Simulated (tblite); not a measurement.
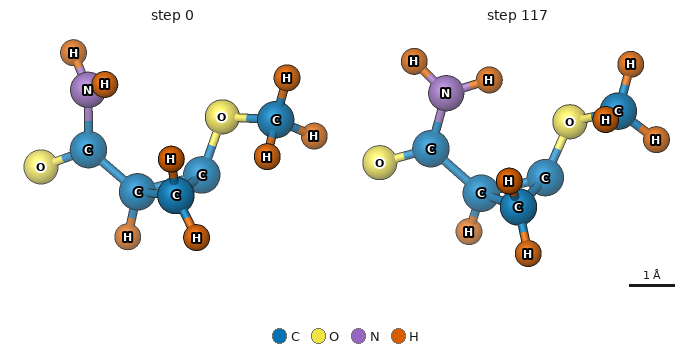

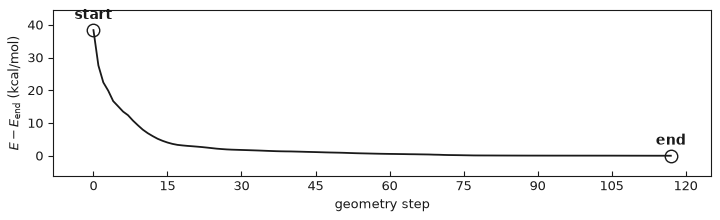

First and last geometry of a relaxation of C₅H₈NO₂ (multiplicity 2), with the history of the run. The picture is a ball-and-stick view, seen from a free direction.

The calculation used GFN2-xTB geometry optimisation, gas phase (tblite). 

**Read the history and describe the run.**

It converged. An H atom moves most after the best rigid fit: 1.34 Å. By element the largest moves are H 1.34 Å, O 0.46 Å, N 0.30 Å, C 0.27 Å. Among the contacts that change: C–C 1.544 → 1.470 Å, C–O 1.285 → 1.212 Å, C–N 1.427 → 1.356 Å, C–C 1.450 → 1.502 Å. Among the angles between lasting bonds that change: O–C–C 110.9° → 128.0°, C–C–N 125.6° → 115.4°, C–O–C 105.7° → 115.3°. Among other motions, torsion angles change about C–N by about 50°, C–C by about 20°. After 117 geometry steps the energy has fallen by 38.4 kcal/mol.

Run time: the GFN2-xTB geometry optimisation behind this (16 atoms in its input) took 0.68 s of wall time on one thread of Arm Neoverse V1, with a peak memory of 0.18 GiB. The host was shared with other jobs, which can slow a run.
